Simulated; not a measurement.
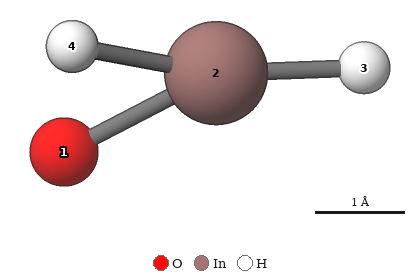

*The structure as given in the input (ball-and-stick view, seen at an oblique angle; atoms are numbered from 1 in the order of the input). Sticks mark near contacts.*

InH$_{2}$O: molecular dynamics (part 1 of 5)

The run: molecular dynamics of InH$_{2}$O, multiplicity 2. Method and program: UKS PBE0/def2-SVP.

It belongs to a series of runs on one base structure; here: dynamics from the highest image of the converged band. Figures and captions count atoms from 1; the log counts them from 0 in places.

## Input
```yaml
crystal:
  periodic: [false, false, false]
  atoms:
    - { symbol: O, position_ang: [-1.477409, 0.188347, -0.429663] }
    - { symbol: In, position_ang: [0.382335, -0.187326, 0.161] }
    - { symbol: H, position_ang: [1.394525, -1.311108, 0.949954] }
    - { symbol: H, position_ang: [-0.243951, 1.249787, -0.701591] }
magnetization:
  spin_polarized: true
  initial_magnetization: 1
basis:
  gaussian: { orbitals: def2-SVP }
hamiltonian:
  xc: pbe0
md:
  timestep: 0.5
  n_steps: 200
  ensemble: nve
  temperature: 100.0
  initial_velocities: maxwell_boltzmann
  seed: 11096
```

Run on 1 thread of Intel Xeon @ 2.50GHz (Skylake/Cascade Lake), 12 GiB of memory available, shared host.

Run as:
```bash
dft run input.yaml --threads 1 --pin off --max-ram 2048MiB --backend cpu --events-out ev --progress --plain --runs-dir out
```

## Log
```
Engine: dft, x86_64-unknown-linux-gnu
Functional definition: PBE0
  parameter a = 0.25
  parameter kappa = 0.804
  parameter beta = 0.06672455060314922
  exchange = (1 - a)*pbe_x(kappa = kappa, mu = beta*pi^2/3) + a*exact_x
  correlation = pbe_c(beta = beta)
615 factors; integrals over basis functions are off by at most 2.9e-4 eV
mean field evaluation 1: about -7236.9448 eV, gradient 4.3e1 eV
mean field evaluation 2: about -7086.9098 eV, gradient 1.2e2 eV
mean field evaluation 4: about -7245.4963 eV, gradient 4.8e0 eV
mean field evaluation 8: about -7245.7662 eV, gradient 3.3e-1 eV
mean field evaluation 16: about -7245.7686 eV, gradient 5.1e-4 eV
mean field -7245.76857287 eV, -266.2770836947 hartree, gradient 3.4e-5 eV, S^2 0.762836; 0 other end points of the search recorded, 0 dependent functions left out
the calculation of the forces begins
reference -7245.76860371 eV, -266.2770848279 hartree; 16, 15 occupied and 34, 35 virtual orbitals, 615 factors
md step     0: t =     0.00 fs  T =   100.0 K  F+E_penalty+E_count = -7245.76857287 eV  E_kin = 0.025852 eV  conserved = -7245.74272087 eV  (33 SCF iters)
these checks for a lower state are left out or cut short: starts, cluster_reference, orbital_swaps, neighbouring_geometries, increment
615 factors; integrals over basis functions are off by at most 2.9e-4 eV
mean field -7245.76861514 eV, -266.2770852479 hartree, gradient 2.0e-5 eV, S^2 0.762633; 0 other end points of the search recorded, 0 dependent functions left out
the calculation of the forces begins
reference -7245.76864596 eV, -266.2770863807 hartree; 16, 15 occupied and 34, 35 virtual orbitals, 615 factors
md step     1: t =     0.50 fs  T =   100.2 K  F+E_penalty+E_count = -7245.76861514 eV  E_kin = 0.025894 eV  conserved = -7245.74272139 eV  (32 SCF iters)
[... from here on the SCF iterations and repeated set-up lines of each step are left out, up to the last step ...]
md step     2: t =     1.00 fs  T =   100.6 K  F+E_penalty+E_count = -7245.76873555 eV  E_kin = 0.026015 eV  conserved = -7245.74272006 eV  (32 SCF iters)
md step     3: t =     1.50 fs  T =   101.5 K  F+E_penalty+E_count = -7245.76895860 eV  E_kin = 0.026242 eV  conserved = -7245.74271703 eV  (32 SCF iters)
md step     4: t =     2.00 fs  T =   103.0 K  F+E_penalty+E_count = -7245.76933603 eV  E_kin = 0.026623 eV  conserved = -7245.74271255 eV  (32 SCF iters)
md step     5: t =     2.50 fs  T =   105.4 K  F+E_penalty+E_count = -7245.76994312 eV  E_kin = 0.027236 eV  conserved = -7245.74270691 eV  (32 SCF iters)
md step     6: t =     3.00 fs  T =   109.0 K  F+E_penalty+E_count = -7245.77087401 eV  E_kin = 0.028174 eV  conserved = -7245.74270050 eV  (33 SCF iters)
md step     7: t =     3.50 fs  T =   114.3 K  F+E_penalty+E_count = -7245.77223607 eV  E_kin = 0.029542 eV  conserved = -7245.74269368 eV  (32 SCF iters)
md step     8: t =     4.00 fs  T =   121.7 K  F+E_penalty+E_count = -7245.77414405 eV  E_kin = 0.031457 eV  conserved = -7245.74268686 eV  (32 SCF iters)
md step     9: t =     4.50 fs  T =   131.6 K  F+E_penalty+E_count = -7245.77671415 eV  E_kin = 0.034034 eV  conserved = -7245.74268038 eV  (32 SCF iters)
md step    10: t =     5.00 fs  T =   144.6 K  F+E_penalty+E_count = -7245.78005892 eV  E_kin = 0.037384 eV  conserved = -7245.74267453 eV  (32 SCF iters)
md step    11: t =     5.50 fs  T =   161.0 K  F+E_penalty+E_count = -7245.78428295 eV  E_kin = 0.041613 eV  conserved = -7245.74266952 eV  (32 SCF iters)
md step    12: t =     6.00 fs  T =   181.1 K  F+E_penalty+E_count = -7245.78948006 eV  E_kin = 0.046815 eV  conserved = -7245.74266548 eV  (33 SCF iters)
md step    13: t =     6.50 fs  T =   205.3 K  F+E_penalty+E_count = -7245.79573162 eV  E_kin = 0.053069 eV  conserved = -7245.74266246 eV  (32 SCF iters)
md step    14: t =     7.00 fs  T =   233.8 K  F+E_penalty+E_count = -7245.80310610 eV  E_kin = 0.060446 eV  conserved = -7245.74266048 eV  (32 SCF iters)
md step    15: t =     7.50 fs  T =   266.9 K  F+E_penalty+E_count = -7245.81165939 eV  E_kin = 0.069000 eV  conserved = -7245.74265958 eV  (32 SCF iters)
md step    16: t =     8.00 fs  T =   304.7 K  F+E_penalty+E_count = -7245.82143521 eV  E_kin = 0.078776 eV  conserved = -7245.74265964 eV  (33 SCF iters)
md step    17: t =     8.50 fs  T =   347.4 K  F+E_penalty+E_count = -7245.83246592 eV  E_kin = 0.089805 eV  conserved = -7245.74266073 eV  (33 SCF iters)
md step    18: t =     9.00 fs  T =   395.0 K  F+E_penalty+E_count = -7245.84477231 eV  E_kin = 0.102109 eV  conserved = -7245.74266290 eV  (34 SCF iters)
md step    19: t =     9.50 fs  T =   447.5 K  F+E_penalty+E_count = -7245.85836305 eV  E_kin = 0.115697 eV  conserved = -7245.74266621 eV  (34 SCF iters)
md step    20: t =    10.00 fs  T =   505.0 K  F+E_penalty+E_count = -7245.87323344 eV  E_kin = 0.130563 eV  conserved = -7245.74267076 eV  (49 SCF iters)
md step    21: t =    10.50 fs  T =   567.4 K  F+E_penalty+E_count = -7245.88936382 eV  E_kin = 0.146687 eV  conserved = -7245.74267658 eV  (32 SCF iters)
md step    22: t =    11.00 fs  T =   634.5 K  F+E_penalty+E_count = -7245.90671791 eV  E_kin = 0.164034 eV  conserved = -7245.74268375 eV  (33 SCF iters)
md step    23: t =    11.50 fs  T =   706.1 K  F+E_penalty+E_count = -7245.92524119 eV  E_kin = 0.182549 eV  conserved = -7245.74269230 eV  (33 SCF iters)
md step    24: t =    12.00 fs  T =   782.0 K  F+E_penalty+E_count = -7245.94485954 eV  E_kin = 0.202157 eV  conserved = -7245.74270224 eV  (33 SCF iters)
md step    25: t =    12.50 fs  T =   861.7 K  F+E_penalty+E_count = -7245.96547862 eV  E_kin = 0.222765 eV  conserved = -7245.74271351 eV  (33 SCF iters)
md step    26: t =    13.00 fs  T =   944.8 K  F+E_penalty+E_count = -7245.98698403 eV  E_kin = 0.244258 eV  conserved = -7245.74272590 eV  (33 SCF iters)
md step    27: t =    13.50 fs  T =  1030.9 K  F+E_penalty+E_count = -7246.00924293 eV  E_kin = 0.266504 eV  conserved = -7245.74273926 eV  (33 SCF iters)
md step    28: t =    14.00 fs  T =  1119.3 K  F+E_penalty+E_count = -7246.03210596 eV  E_kin = 0.289353 eV  conserved = -7245.74275341 eV  (34 SCF iters)
md step    29: t =    14.50 fs  T =  1209.4 K  F+E_penalty+E_count = -7246.05540959 eV  E_kin = 0.312641 eV  conserved = -7245.74276816 eV  (34 SCF iters)
md step    30: t =    15.00 fs  T =  1300.5 K  F+E_penalty+E_count = -7246.07897917 eV  E_kin = 0.336196 eV  conserved = -7245.74278320 eV  (46 SCF iters)
md step    31: t =    15.50 fs  T =  1391.9 K  F+E_penalty+E_count = -7246.10263331 eV  E_kin = 0.359835 eV  conserved = -7245.74279857 eV  (36 SCF iters)
md step    32: t =    16.00 fs  T =  1483.0 K  F+E_penalty+E_count = -7246.12618756 eV  E_kin = 0.383374 eV  conserved = -7245.74281321 eV  (35 SCF iters)
md step    33: t =    16.50 fs  T =  1572.9 K  F+E_penalty+E_count = -7246.14946156 eV  E_kin = 0.406634 eV  conserved = -7245.74282720 eV  (36 SCF iters)
md step    34: t =    17.00 fs  T =  1661.2 K  F+E_penalty+E_count = -7246.17228238 eV  E_kin = 0.429442 eV  conserved = -7245.74284022 eV  (37 SCF iters)
md step    35: t =    17.50 fs  T =  1747.0 K  F+E_penalty+E_count = -7246.19448937 eV  E_kin = 0.451637 eV  conserved = -7245.74285194 eV  (37 SCF iters)
md step    36: t =    18.00 fs  T =  1829.9 K  F+E_penalty+E_count = -7246.21593874 eV  E_kin = 0.473077 eV  conserved = -7245.74286220 eV  (37 SCF iters)
md step    37: t =    18.50 fs  T =  1909.5 K  F+E_penalty+E_count = -7246.23650674 eV  E_kin = 0.493636 eV  conserved = -7245.74287083 eV  (37 SCF iters)
md step    38: t =    19.00 fs  T =  1985.2 K  F+E_penalty+E_count = -7246.25609148 eV  E_kin = 0.513213 eV  conserved = -7245.74287802 eV  (37 SCF iters)
md step    39: t =    19.50 fs  T =  2056.8 K  F+E_penalty+E_count = -7246.27461220 eV  E_kin = 0.531729 eV  conserved = -7245.74288358 eV  (37 SCF iters)
md step    40: t =    20.00 fs  T =  2124.1 K  F+E_penalty+E_count = -7246.29200879 eV  E_kin = 0.549121 eV  conserved = -7245.74288768 eV  (38 SCF iters)
md step    41: t =    20.50 fs  T =  2186.9 K  F+E_penalty+E_count = -7246.30823933 eV  E_kin = 0.565349 eV  conserved = -7245.74289063 eV  (38 SCF iters)
md step    42: t =    21.00 fs  T =  2245.0 K  F+E_penalty+E_count = -7246.32327637 eV  E_kin = 0.580384 eV  conserved = -7245.74289281 eV  (38 SCF iters)
md step    43: t =    21.50 fs  T =  2298.5 K  F+E_penalty+E_count = -7246.33710263 eV  E_kin = 0.594208 eV  conserved = -7245.74289421 eV  (38 SCF iters)
md step    44: t =    22.00 fs  T =  2347.3 K  F+E_penalty+E_count = -7246.34970875 eV  E_kin = 0.606814 eV  conserved = -7245.74289505 eV  (37 SCF iters)
md step    45: t =    22.50 fs  T =  2391.3 K  F+E_penalty+E_count = -7246.36109078 eV  E_kin = 0.618195 eV  conserved = -7245.74289536 eV  (38 SCF iters)
md step    46: t =    23.00 fs  T =  2430.6 K  F+E_penalty+E_count = -7246.37124888 eV  E_kin = 0.628353 eV  conserved = -7245.74289550 eV  (37 SCF iters)
md step    47: t =    23.50 fs  T =  2465.2 K  F+E_penalty+E_count = -7246.38018596 eV  E_kin = 0.637291 eV  conserved = -7245.74289516 eV  (38 SCF iters)
md step    48: t =    24.00 fs  T =  2495.0 K  F+E_penalty+E_count = -7246.38791010 eV  E_kin = 0.645016 eV  conserved = -7245.74289435 eV  (72 SCF iters)
md step    49: t =    24.50 fs  T =  2520.3 K  F+E_penalty+E_count = -7246.39443616 eV  E_kin = 0.651543 eV  conserved = -7245.74289291 eV  (37 SCF iters)
md step    50: t =    25.00 fs  T =  2541.0 K  F+E_penalty+E_count = -7246.39978821 eV  E_kin = 0.656898 eV  conserved = -7245.74289065 eV  (56 SCF iters)
md step    51: t =    25.50 fs  T =  2557.3 K  F+E_penalty+E_count = -7246.40400226 eV  E_kin = 0.661115 eV  conserved = -7245.74288748 eV  (45 SCF iters)
md step    52: t =    26.00 fs  T =  2569.4 K  F+E_penalty+E_count = -7246.40712882 eV  E_kin = 0.664245 eV  conserved = -7245.74288334 eV  (55 SCF iters)
md step    53: t =    26.50 fs  T =  2577.6 K  F+E_penalty+E_count = -7246.40923379 eV  E_kin = 0.666356 eV  conserved = -7245.74287802 eV  (39 SCF iters)
md step    54: t =    27.00 fs  T =  2582.1 K  F+E_penalty+E_count = -7246.41039858 eV  E_kin = 0.667527 eV  conserved = -7245.74287142 eV  (41 SCF iters)
md step    55: t =    27.50 fs  T =  2583.4 K  F+E_penalty+E_count = -7246.41071979 eV  E_kin = 0.667856 eV  conserved = -7245.74286385 eV  (40 SCF iters)
md step    56: t =    28.00 fs  T =  2581.8 K  F+E_penalty+E_count = -7246.41030763 eV  E_kin = 0.667451 eV  conserved = -7245.74285630 eV  (39 SCF iters)
md step    57: t =    28.50 fs  T =  2577.9 K  F+E_penalty+E_count = -7246.40928027 eV  E_kin = 0.666432 eV  conserved = -7245.74284839 eV  (52 SCF iters)
md step    58: t =    29.00 fs  T =  2572.0 K  F+E_penalty+E_count = -7246.40776157 eV  E_kin = 0.664921 eV  conserved = -7245.74284035 eV  (39 SCF iters)
md step    59: t =    29.50 fs  T =  2564.8 K  F+E_penalty+E_count = -7246.40587643 eV  E_kin = 0.663044 eV  conserved = -7245.74283238 eV  (39 SCF iters)
md step    60: t =    30.00 fs  T =  2556.6 K  F+E_penalty+E_count = -7246.40374661 eV  E_kin = 0.660922 eV  conserved = -7245.74282490 eV  (53 SCF iters)
md step    61: t =    30.50 fs  T =  2547.8 K  F+E_penalty+E_count = -7246.40148547 eV  E_kin = 0.658667 eV  conserved = -7245.74281814 eV  (40 SCF iters)
md step    62: t =    31.00 fs  T =  2539.0 K  F+E_penalty+E_count = -7246.39919365 eV  E_kin = 0.656381 eV  conserved = -7245.74281228 eV  (40 SCF iters)
md step    63: t =    31.50 fs  T =  2530.4 K  F+E_penalty+E_count = -7246.39695588 eV  E_kin = 0.654148 eV  conserved = -7245.74280747 eV  (39 SCF iters)
md step    64: t =    32.00 fs  T =  2522.2 K  F+E_penalty+E_count = -7246.39483847 eV  E_kin = 0.652035 eV  conserved = -7245.74280382 eV  (40 SCF iters)
md step    65: t =    32.50 fs  T =  2514.6 K  F+E_penalty+E_count = -7246.39288755 eV  E_kin = 0.650086 eV  conserved = -7245.74280137 eV  (51 SCF iters)
md step    66: t =    33.00 fs  T =  2507.8 K  F+E_penalty+E_count = -7246.39112832 eV  E_kin = 0.648328 eV  conserved = -7245.74280009 eV  (54 SCF iters)
md step    67: t =    33.50 fs  T =  2501.8 K  F+E_penalty+E_count = -7246.38956550 eV  E_kin = 0.646766 eV  conserved = -7245.74279994 eV  (43 SCF iters)
md step    68: t =    34.00 fs  T =  2496.5 K  F+E_penalty+E_count = -7246.38818447 eV  E_kin = 0.645384 eV  conserved = -7245.74280087 eV  (42 SCF iters)
md step    69: t =    34.50 fs  T =  2491.7 K  F+E_penalty+E_count = -7246.38695263 eV  E_kin = 0.644150 eV  conserved = -7245.74280278 eV  (55 SCF iters)
md step    70: t =    35.00 fs  T =  2487.3 K  F+E_penalty+E_count = -7246.38582134 eV  E_kin = 0.643016 eV  conserved = -7245.74280557 eV  (42 SCF iters)
md step    71: t =    35.50 fs  T =  2483.1 K  F+E_penalty+E_count = -7246.38472853 eV  E_kin = 0.641919 eV  conserved = -7245.74280905 eV  (41 SCF iters)
md step    72: t =    36.00 fs  T =  2478.7 K  F+E_penalty+E_count = -7246.38360201 eV  E_kin = 0.640789 eV  conserved = -7245.74281303 eV  (42 SCF iters)
md step    73: t =    36.50 fs  T =  2473.9 K  F+E_penalty+E_count = -7246.38236292 eV  E_kin = 0.639546 eV  conserved = -7245.74281735 eV  (54 SCF iters)
md step    74: t =    37.00 fs  T =  2468.3 K  F+E_penalty+E_count = -7246.38092889 eV  E_kin = 0.638107 eV  conserved = -7245.74282192 eV  (41 SCF iters)
md step    75: t =    37.50 fs  T =  2461.7 K  F+E_penalty+E_count = -7246.37921680 eV  E_kin = 0.636390 eV  conserved = -7245.74282647 eV  (55 SCF iters)
md step    76: t =    38.00 fs  T =  2453.6 K  F+E_penalty+E_count = -7246.37714602 eV  E_kin = 0.634315 eV  conserved = -7245.74283091 eV  (42 SCF iters)
md step    77: t =    38.50 fs  T =  2443.9 K  F+E_penalty+E_count = -7246.37464060 eV  E_kin = 0.631805 eV  conserved = -7245.74283517 eV  (55 SCF iters)
md step    78: t =    39.00 fs  T =  2432.3 K  F+E_penalty+E_count = -7246.37163086 eV  E_kin = 0.628791 eV  conserved = -7245.74283947 eV  (57 SCF iters)
md step    79: t =    39.50 fs  T =  2418.4 K  F+E_penalty+E_count = -7246.36805261 eV  E_kin = 0.625209 eV  conserved = -7245.74284346 eV  (53 SCF iters)
md step    80: t =    40.00 fs  T =  2402.1 K  F+E_penalty+E_count = -7246.36384803 eV  E_kin = 0.621001 eV  conserved = -7245.74284732 eV  (74 SCF iters)
md step    81: t =    40.50 fs  T =  2383.2 K  F+E_penalty+E_count = -7246.35896484 eV  E_kin = 0.616114 eV  conserved = -7245.74285102 eV  (51 SCF iters)
md step    82: t =    41.00 fs  T =  2361.5 K  F+E_penalty+E_count = -7246.35335615 eV  E_kin = 0.610502 eV  conserved = -7245.74285458 eV  (55 SCF iters)
md step    83: t =    41.50 fs  T =  2336.8 K  F+E_penalty+E_count = -7246.34697976 eV  E_kin = 0.604122 eV  conserved = -7245.74285804 eV  (54 SCF iters)
md step    84: t =    42.00 fs  T =  2309.1 K  F+E_penalty+E_count = -7246.33979764 eV  E_kin = 0.596936 eV  conserved = -7245.74286120 eV  (53 SCF iters)
md step    85: t =    42.50 fs  T =  2278.0 K  F+E_penalty+E_count = -7246.33177672 eV  E_kin = 0.588912 eV  conserved = -7245.74286435 eV  (42 SCF iters)
md step    86: t =    43.00 fs  T =  2243.6 K  F+E_penalty+E_count = -7246.32288806 eV  E_kin = 0.580021 eV  conserved = -7245.74286686 eV  (57 SCF iters)
md step    87: t =    43.50 fs  T =  2205.8 K  F+E_penalty+E_count = -7246.31310873 eV  E_kin = 0.570240 eV  conserved = -7245.74286883 eV  (41 SCF iters)
md step    88: t =    44.00 fs  T =  2164.4 K  F+E_penalty+E_count = -7246.30242224 eV  E_kin = 0.559552 eV  conserved = -7245.74287023 eV  (53 SCF iters)
md step    89: t =    44.50 fs  T =  2119.6 K  F+E_penalty+E_count = -7246.29082036 eV  E_kin = 0.547950 eV  conserved = -7245.74287060 eV  (54 SCF iters)
md step    90: t =    45.00 fs  T =  2071.2 K  F+E_penalty+E_count = -7246.27830575 eV  E_kin = 0.535436 eV  conserved = -7245.74287003 eV  (38 SCF iters)
md step    91: t =    45.50 fs  T =  2019.3 K  F+E_penalty+E_count = -7246.26489243 eV  E_kin = 0.522024 eV  conserved = -7245.74286841 eV  (37 SCF iters)
md step    92: t =    46.00 fs  T =  1964.0 K  F+E_penalty+E_count = -7246.25060716 eV  E_kin = 0.507742 eV  conserved = -7245.74286561 eV  (40 SCF iters)
md step    93: t =    46.50 fs  T =  1905.6 K  F+E_penalty+E_count = -7246.23549032 eV  E_kin = 0.492629 eV  conserved = -7245.74286156 eV  (37 SCF iters)
md step    94: t =    47.00 fs  T =  1844.1 K  F+E_penalty+E_count = -7246.21959572 eV  E_kin = 0.476739 eV  conserved = -7245.74285654 eV  (38 SCF iters)
md step    95: t =    47.50 fs  T =  1779.9 K  F+E_penalty+E_count = -7246.20298853 eV  E_kin = 0.460138 eV  conserved = -7245.74285060 eV  (37 SCF iters)
md step    96: t =    48.00 fs  T =  1713.2 K  F+E_penalty+E_count = -7246.18574382 eV  E_kin = 0.442900 eV  conserved = -7245.74284382 eV  (38 SCF iters)
md step    97: t =    48.50 fs  T =  1644.4 K  F+E_penalty+E_count = -7246.16794453 eV  E_kin = 0.425108 eV  conserved = -7245.74283639 eV  (37 SCF iters)
md step    98: t =    49.00 fs  T =  1573.8 K  F+E_penalty+E_count = -7246.14967867 eV  E_kin = 0.406850 eV  conserved = -7245.74282860 eV  (37 SCF iters)
md step    99: t =    49.50 fs  T =  1501.7 K  F+E_penalty+E_count = -7246.13103616 eV  E_kin = 0.388216 eV  conserved = -7245.74282060 eV  (37 SCF iters)
md step   100: t =    50.00 fs  T =  1428.5 K  F+E_penalty+E_count = -7246.11210669 eV  E_kin = 0.369294 eV  conserved = -7245.74281238 eV  (37 SCF iters)
md step   101: t =    50.50 fs  T =  1354.5 K  F+E_penalty+E_count = -7246.09297867 eV  E_kin = 0.350175 eV  conserved = -7245.74280406 eV  (35 SCF iters)
md step   102: t =    51.00 fs  T =  1280.1 K  F+E_penalty+E_count = -7246.07373818 eV  E_kin = 0.330942 eV  conserved = -7245.74279571 eV  (35 SCF iters)
md step   103: t =    51.50 fs  T =  1205.6 K  F+E_penalty+E_count = -7246.05446826 eV  E_kin = 0.311681 eV  conserved = -7245.74278723 eV  (35 SCF iters)
md step   104: t =    52.00 fs  T =  1131.3 K  F+E_penalty+E_count = -7246.03524966 eV  E_kin = 0.292471 eV  conserved = -7245.74277887 eV  (35 SCF iters)
md step   105: t =    52.50 fs  T =  1057.5 K  F+E_penalty+E_count = -7246.01616098 eV  E_kin = 0.273391 eV  conserved = -7245.74277042 eV  (34 SCF iters)
md step   106: t =    53.00 fs  T =   984.5 K  F+E_penalty+E_count = -7245.99728040 eV  E_kin = 0.254519 eV  conserved = -7245.74276146 eV  (34 SCF iters)
md step   107: t =    53.50 fs  T =   912.6 K  F+E_penalty+E_count = -7245.97868907 eV  E_kin = 0.235937 eV  conserved = -7245.74275251 eV  (33 SCF iters)
md step   108: t =    54.00 fs  T =   842.2 K  F+E_penalty+E_count = -7245.96047164 eV  E_kin = 0.217729 eV  conserved = -7245.74274309 eV  (33 SCF iters)
md step   109: t =    54.50 fs  T =   773.6 K  F+E_penalty+E_count = -7245.94271970 eV  E_kin = 0.199987 eV  conserved = -7245.74273317 eV  (33 SCF iters)
md step   110: t =    55.00 fs  T =   707.1 K  F+E_penalty+E_count = -7245.92553226 eV  E_kin = 0.182809 eV  conserved = -7245.74272291 eV  (33 SCF iters)
md step   111: t =    55.50 fs  T =   643.3 K  F+E_penalty+E_count = -7245.90901446 eV  E_kin = 0.166302 eV  conserved = -7245.74271253 eV  (33 SCF iters)
md step   112: t =    56.00 fs  T =   582.4 K  F+E_penalty+E_count = -7245.89327488 eV  E_kin = 0.150573 eV  conserved = -7245.74270231 eV  (33 SCF iters)
md step   113: t =    56.50 fs  T =   525.0 K  F+E_penalty+E_count = -7245.87842160 eV  E_kin = 0.135729 eV  conserved = -7245.74269260 eV  (33 SCF iters)
md step   114: t =    57.00 fs  T =   471.4 K  F+E_penalty+E_count = -7245.86455738 eV  E_kin = 0.121874 eV  conserved = -7245.74268383 eV  (32 SCF iters)
md step   115: t =    57.50 fs  T =   422.0 K  F+E_penalty+E_count = -7245.85177396 eV  E_kin = 0.109098 eV  conserved = -7245.74267641 eV  (33 SCF iters)
```
